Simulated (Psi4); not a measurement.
Property calculation, with input and output: C₂H₄B (charge −1)

The run: property calculation of C₂H₄B, charge −1. Method and program: LC-wPBE/6-311G*, RKS, DKH2 (Psi4 1.11).

The geometry comes from this level: GFN2-xTB.

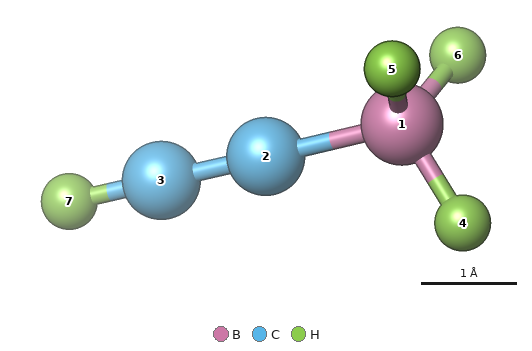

Figure 1. The input geometry (ball-and-stick view, seen at a tilt; atoms are numbered from 1 in the order of the input). Bond lengths as drawn: B–C 1.57 Å, B–H 1.23 Å, C–C 1.21 Å and C–H 1.06 Å.

Key numbers:

```json
{"quantity": "outcome", "value": "converged"}
{"quantity": "total energy", "value": "−103.394583 hartree"}
{"quantity": "basis functions", "value": "66"}
{"quantity": "HOMO", "value": "−4.40 eV"}
{"quantity": "LUMO", "value": "8.24 eV"}
{"quantity": "hardware", "value": "1 thread of Intel Xeon (Granite Rapids), 192 GiB of memory available, shared host"}
{"quantity": "wall time", "value": "5.4 s"}
{"quantity": "peak memory", "value": "0.52 GiB"}
```

Remarks:

Settings noted for this run: d_convergence set to 1e-05; ints_tolerance set to 1e-08.

The input (job.dat):
```
memory 1600 MB

molecule mol {
  -1 1
  B     -0.762590     0.586710    -0.252460
  C      0.441630    -0.346170     0.145280
  C      1.367110    -1.053930     0.452870
  H     -1.743190    -0.103170    -0.531940
  H     -0.449000     1.267510    -1.228590
  H     -1.037060     1.326040     0.692310
  H      2.183100    -1.676990     0.722530
  units angstrom
  symmetry c1
}

set {
  scf_type       pk
  d_convergence  1e-05
  ints_tolerance 1e-08
  maxiter        100
  relativistic   dkh
  dkh_order      2
}

result, w = energy('lc-wpbe/6-311G*', return_wfn=True)
oeprop(w, 'QUADRUPOLE', 'MAYER_INDICES', 'WIBERG_LOWDIN_INDICES', 'NO_OCCUPATIONS')
print_variables()
```

Launch command:
```bash
psi4 -n 1 job.dat job.out
```

Output:
```
Psi4 1.11 release

Relativistic analytic gradients are not implemented yet, re-routing to finite differences.

   => Loading Basis Set <=

    Name: 6-311G*
    Role: ORBITAL
    Keyword: BASIS

         ---------------------------------------------------------
                                   SCF
                              RKS Reference
                        1 Threads,   1525 MiB Core
         ---------------------------------------------------------

  ==> Geometry <==

    Molecular point group: c1
    Full point group: C1

    Geometry (in Angstrom), charge = -1, multiplicity = 1:

       Center              X                  Y                   Z               Mass
    ------------   -----------------  -----------------  -----------------  -----------------
         B           -1.076492858692     0.830614404914    -0.356198035891    11.009305360000
         C            0.127727141308    -0.102265595086     0.041541964109    12.000000000000
         C            1.053207141308    -0.810025595086     0.349131964109    12.000000000000
         H           -2.057092858692     0.140734404914    -0.635678035891     1.007825032230
         H           -0.762902858692     1.511414404914    -1.332328035891     1.007825032230
         H           -1.350962858692     1.569944404914     0.588571964109     1.007825032230
         H            1.869197141308    -1.433085595086     0.618791964109     1.007825032230

  Running in c1 symmetry.

  Rotational constants: A =      4.14073  B =      0.26876  C =      0.26876 [cm^-1]
  Rotational constants: A = 124135.88524  B =   8057.32444  C =   8057.21973 [MHz]
  Nuclear repulsion =   51.234109945090509

  Charge       = -1
  Multiplicity = 1
  Electrons    = 22
  Nalpha       = 11
  Nbeta        = 11

  ==> Algorithm <==

  SCF Algorithm Type is PK.
  DIIS enabled.
  MOM disabled.
  Fractional occupation disabled.
  Guess Type is SAD.
  Energy threshold   = 1.00e-06
  Density threshold  = 1.00e-05
  Integral threshold = 1.00e-08

  ==> Primary Basis <==

  Basis Set: 6-311G*
    Blend: 6-311G*
    Number of shells: 36
    Number of basis functions: 66
    Number of Cartesian functions: 69
    Spherical Harmonics?: true
    Max angular momentum: 2

  ==> DFT Potential <==

   => LibXC <=

    Version 7.1.2

   => Composite Functional: WPBE <=

    PBE SR-XC Functional (HJS Model)

    Deriv               =              1
    GGA                 =           TRUE
    Meta                =          FALSE

    Exchange Hybrid     =          FALSE
    MP2 Hybrid          =          FALSE

   => Exchange Functionals <=

    1.0000   XC_GGA_X_HJS_PBE [omega = 0.4000]

   => Exact (HF) Exchange <=

    1.0000            HF,LR [omega = 0.4000]

   => Correlation Functionals <=

    1.0000     XC_GGA_C_PBE

   => LibXC Density Thresholds  <==

    XC_GGA_C_PBE:  1.00E-12
    XC_GGA_X_HJS_PBE:  5.00E-12

   => Molecular Quadrature <=

    Radial Scheme          =       TREUTLER
    Pruning Scheme         =           NONE
    Nuclear Scheme         =       TREUTLER

    Blocking Scheme        =         OCTREE
    BS radius alpha        =              1
    Pruning alpha          =              1
    Radial Points          =             75
    Spherical Points       =            302
    Total Points           =         151811
    Total Blocks           =           1185
    Max Points             =            256
    Max Functions          =             66
    Weights Tolerance      =       1.00E-15

   => Loading Basis Set <=

    Name: (6-311G* AUX)
    Role: DECON
    Keyword: BASIS_RELATIVISTIC

  ==> Integral Setup <==

  Using in-core PK algorithm.
   Calculation information:
      Number of atoms:                   7
      Number of AO shells:              36
      Number of primitives:             71
      Number of atomic orbitals:        69
      Number of basis functions:        66

      Integral cutoff                 1.00e-08
      Number of threads:                 1

  Performing in-core PK
  Using 7336098 doubles for integral storage.
  We computed 194207 shell quartets total.
  Whereas there are 222111 unique shell quartets.

  Computing range-separated integrals for PK
  We computed 194207 wK shell quartets total.
  Whereas there are 222111 wK unique shell quartets.

  ==> DiskJK: Disk-Based J/K Matrices <==

    J tasked:                  Yes
    K tasked:                   No
    wK tasked:                 Yes
    Omega:               4.000E-01
    Memory [MiB]:              883
    Schwarz Cutoff:          1E-08

  Cached 100.0% of DFT collocation blocks in 0.255 [GiB].

    Computing 2-order Douglas-Kroll-Hess integrals.
    Adding Douglas-Kroll-Hess corrections to the potential integrals.
  Minimum eigenvalue in the overlap matrix is 3.9926701344E-04.
  Reciprocal condition number of the overlap matrix is 7.2162830038E-05.
    Using symmetric orthogonalization.

  ==> Pre-Iterations <==

  SCF Guess: Superposition of Atomic Densities via on-the-fly atomic UHF (no occupation information).

   -------------------------
    Irrep   Nso     Nmo
   -------------------------
     A         66      66
   -------------------------
    Total      66      66
   -------------------------

  ==> Iterations <==

                        Total Energy        Delta E     RMS |[F,P]|

   @RKS iter SAD:  -102.24125896880165   -1.02241e+02   0.00000e+00
   @RKS iter   1:  -103.21933608117679   -9.78077e-01   8.10338e-03 DIIS/ADIIS
   @RKS iter   2:  -103.33154657971892   -1.12210e-01   5.16311e-03 DIIS/ADIIS
   @RKS iter   3:  -103.38952056249872   -5.79740e-02   1.56546e-03 DIIS/ADIIS
   @RKS iter   4:  -103.39435294700714   -4.83238e-03   2.34265e-04 DIIS/ADIIS
   @RKS iter   5:  -103.39456407074552   -2.11124e-04   6.28146e-05 DIIS
   @RKS iter   6:  -103.39458107388386   -1.70031e-05   1.75847e-05 DIIS
   @RKS iter   7:  -103.39458265237148   -1.57849e-06   2.11198e-06 DIIS
   @RKS iter   8:  -103.39458267802085   -2.56494e-08   2.42539e-07 DIIS
  Energy and wave function converged.

  ==> Post-Iterations <==

   Electrons on quadrature grid:
      Ntotal   =   21.9999959440 ; deviation = -4.056e-06

    Orbital Energies [Eh]
    ---------------------

    Doubly Occupied:

       1A     -9.887428     2A     -9.877223     3A     -6.442391
       4A     -0.679924     5A     -0.492840     6A     -0.430455
       7A     -0.259358     8A     -0.240840     9A     -0.240761
      10A     -0.161781    11A     -0.161773

    Virtual:

      12A      0.302834    13A      0.341783    14A      0.341822
      15A      0.365167    16A      0.423934    17A      0.433830
      18A      0.433993    19A      0.532573    20A      0.532620
      21A      0.555561    22A      0.609126    23A      0.736717
      24A      0.736870    25A      0.785420    26A      0.820959
      27A      0.820988    28A      0.859076    29A      0.890750
      30A      0.897468    31A      0.897659    32A      1.025907
      33A      1.110132    34A      1.224463    35A      1.224583
      36A      1.344909    37A      1.393214    38A      1.412770
      39A      1.412926    40A      1.543048    41A      1.543257
      42A      1.651627    43A      1.773198    44A      1.773553
      45A      1.932336    46A      1.932816    47A      2.100479
      48A      2.259895    49A      2.260176    50A      2.496113
      51A      2.542219    52A      2.542230    53A      2.747788
      54A      2.836757    55A      2.836886    56A      2.985370
      57A      2.997942    58A      2.998043    59A      3.231173
      60A      3.231176    61A      3.491434    62A      3.600417
      63A      3.824940    64A     14.583071    65A     23.296752
      66A     24.815689

    Final Occupation by Irrep:
              A
    DOCC [    11 ]
    NA   [    11 ]
    NB   [    11 ]

  @RKS Final Energy:  -103.39458267802085

   => Energetics <=

    Nuclear Repulsion Energy =             51.2341099450905091
    One-Electron Energy =                -243.7523894509966169
    Two-Electron Energy =                 101.3411699032446052
    DFT Exchange-Correlation Energy =     -12.2174730753593650
    Empirical Dispersion Energy =           0.0000000000000000
    VV10 Nonlocal Energy =                  0.0000000000000000
    Total Energy =                       -103.3945826780208535

Computation Completed

Properties will be evaluated at   0.000000,   0.000000,   0.000000 [a0]

Properties computed using the SCF density matrix

 Multipole Moments:

 ------------------------------------------------------------------------------------
     Multipole            Electronic (a.u.)      Nuclear  (a.u.)        Total (a.u.)
 ------------------------------------------------------------------------------------

 L = 1.  Multiply by 2.5417464519 to convert [e a0] to [Debye]
 Dipole X            :          2.4905341           -1.1312279            1.3593062
 Dipole Y            :         -1.9319081            0.8850202           -1.0468880
 Dipole Z            :          0.8226898           -0.3733886            0.4493012
 Magnitude           :                                                    1.7735725

 ------------------------------------------------------------------------------------

	total time  =          4 seconds =       0.07 minutes

Properties will be evaluated at   0.000000,   0.000000,   0.000000 [a0]
OEProp: No title given, name of density matrix used for the following properties is 'SCF density'

 Multipole Moments:

 ------------------------------------------------------------------------------------
     Multipole            Electronic (a.u.)      Nuclear  (a.u.)        Total (a.u.)
 ------------------------------------------------------------------------------------

 L = 1.  Multiply by 2.5417464519 to convert [e a0] to [Debye]
 Dipole X            :          2.4905341           -1.1312279            1.3593062
 Dipole Y            :         -1.9319081            0.8850202           -1.0468880
 Dipole Z            :          0.8226898           -0.3733886            0.4493012
 Magnitude           :                                                    1.7735725

 L = 2.  Multiply by 1.3450342976 to convert [e a0^2] to [Debye ang]
 Quadrupole XX       :       -103.2157036           80.9924353          -22.2232683
 Quadrupole XY       :         59.0618182          -56.8159827            2.2458355
 Quadrupole XZ       :        -25.3904309           24.4292975           -0.9611334
 Quadrupole YY       :        -72.0283050           50.9656629          -21.0626421
 Quadrupole YZ       :         19.5550257          -18.8107950            0.7442307
 Quadrupole ZZ       :        -34.9395351           15.3005965          -19.6389386
 Traceless XX        :        -33.1545223           31.9062037           -1.2483186
 Traceless YY        :         -1.9671238            1.8794314           -0.0876924
 Traceless ZZ        :         35.1216461          -33.7856351            1.3360110

 ------------------------------------------------------------------------------------

  Mayer Bond Indices:

  Irrep: 1 Size: 7 x 7

                 1                   2                   3                   4                   5

    1     0.00000000000000     0.94820809567461     0.01554207846003     0.95008366075886     0.95021554631616
    2     0.94820809567461     0.00000000000000     2.80988667540905     0.00337382091060     0.00332114648916
    3     0.01554207846003     2.80988667540905     0.00000000000000     0.01834009584504     0.01843517217823
    4     0.95008366075886     0.00337382091060     0.01834009584504     0.00000000000000    -0.01884805491352
    5     0.95021554631616     0.00332114648916     0.01843517217823    -0.01884805491352     0.00000000000000
    6     0.95017306759430     0.00334954052404     0.01846478460383    -0.01881831975115    -0.01880882513021
    7     0.00307645216795     0.00567478284527     0.95649995998409     0.00000660401423     0.00000699131485

                 6                   7

    1     0.95017306759430     0.00307645216795
    2     0.00334954052404     0.00567478284527
    3     0.01846478460383     0.95649995998409
    4    -0.01881831975115     0.00000660401423
    5    -0.01880882513021     0.00000699131485
    6     0.00000000000000     0.00000586489576
    7     0.00000586489576     0.00000000000000

  Atomic Valences:

 #  #
 Irrep: 1
      1:    3.817298900971902
      2:    3.773814061852738
      3:    3.837168766480277
      4:    0.934137806864058
      5:    0.934321976254675
      6:    0.934366112736559
      7:    0.965270655222144

  Wiberg Bond Indices using Orthogonal Lowdin Orbitals:

  Irrep: 1 Size: 7 x 7

                 1                   2                   3                   4                   5

    1     0.00000000000000     1.08157974492712     0.15146530807775     0.93302163848168     0.93288352547914
    2     1.08157974492712     0.00000000000000     2.96246103654158     0.04186238189847     0.04196495372011
    3     0.15146530807775     2.96246103654158     0.00000000000000     0.02442533754976     0.02453070609547
    4     0.93302163848168     0.04186238189847     0.02442533754976     0.00000000000000     0.01309648078605
    5     0.93288352547914     0.04196495372011     0.02453070609547     0.01309648078605     0.00000000000000
    6     0.93281979509999     0.04201863032812     0.02456171555211     0.01309630463120     0.01310087001056
    7     0.01232851659243     0.07740209712883     0.93328648553241     0.00014020830235     0.00014084642118

                 6                   7

    1     0.93281979509999     0.01232851659243
    2     0.04201863032812     0.07740209712883
    3     0.02456171555211     0.93328648553241
    4     0.01309630463120     0.00014020830235
    5     0.01310087001056     0.00014084642118
    6     0.00000000000000     0.00014192604891
    7     0.00014192604891     0.00000000000000

  Atomic Valences:

 #  #
 Irrep: 1
      1:    4.044098528658107
      2:    4.247288844544231
      3:    4.120730589349074
      4:    1.025642351649492
      5:    1.025717382512503
      6:    1.025739241670882
      7:    1.023440080026105

  Natural Orbital Occupations:

  Total Occupations:
  HONO-2 :    9  A    2.000
  HONO-1 :   10  A    2.000
  HONO-0 :   11  A    2.000
  LUNO+0 :   12  A    0.000
  LUNO+1 :   13  A    0.000
  LUNO+2 :   14  A    0.000
  LUNO+3 :   15  A    0.000

  Variable Map:
  ----------------------------------------------------------------------------
  "CURRENT ENERGY"              =>    -103.394582678021
  "CURRENT REFERENCE ENERGY"    =>    -103.394582678021
  "DD SOLVATION ENERGY"         =>       0.000000000000
  "DFT FUNCTIONAL TOTAL ENERGY" =>    -103.394582678021
  "DFT TOTAL ENERGY"            =>    -103.394582678021
  "DFT VV10 ENERGY"             =>       0.000000000000
  "DFT XC ENERGY"               =>     -12.217473075359
  "GRID ELECTRONS ALPHA"        =>      10.999997971982
  "GRID ELECTRONS BETA"         =>      10.999997971982
  "GRID ELECTRONS TOTAL"        =>      21.999995943965
  "NUCLEAR REPULSION ENERGY"    =>      51.234109945091
  "ONE-ELECTRON ENERGY"         =>    -243.752389450997
  "PCM POLARIZATION ENERGY"     =>       0.000000000000
  "PE ENERGY"                   =>       0.000000000000
  "SCF ITERATION ENERGY"        =>    -103.394582678021
  "SCF ITERATIONS"              =>       8.000000000000
  "SCF TOTAL ENERGY"            =>    -103.394582678021
  "TWO-ELECTRON ENERGY"         =>     101.341169903245
  "XC GRID RADIAL POINTS"       =>      75.000000000000
  "XC GRID SPHERICAL POINTS"    =>     302.000000000000
  "XC GRID TOTAL POINTS"        =>  151811.000000000000

  Array Variable Map:
  ----------------------------------------------------------------------------
  "CURRENT DIPOLE"              =>       1.359306193725 ... 0.449301161671 1 by 3
  "DIPOLE"                      =>       1.359306193725 ... 0.449301161671 1 by 3
  "QUADRUPOLE"                  =>     -22.223268316954 ... -19.638938643978 1 by 6
  "SCF DIPOLE"                  =>       1.359306193725 ... 0.449301161671 1 by 3
  "SCF TOTAL ENERGIES"          =>    -102.241258968802 ... -103.394582678021 1 by 9

    Psi4 run time: 0:00:04.17
```

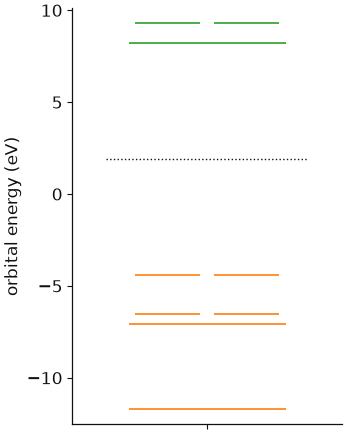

Figure 2. Orbital energies near the frontier; the dotted line parts filled from empty levels, and levels within 0.02 eV of each other stand side by side. Highest filled −4.40 eV, lowest empty 8.24 eV, 12.64 eV apart.
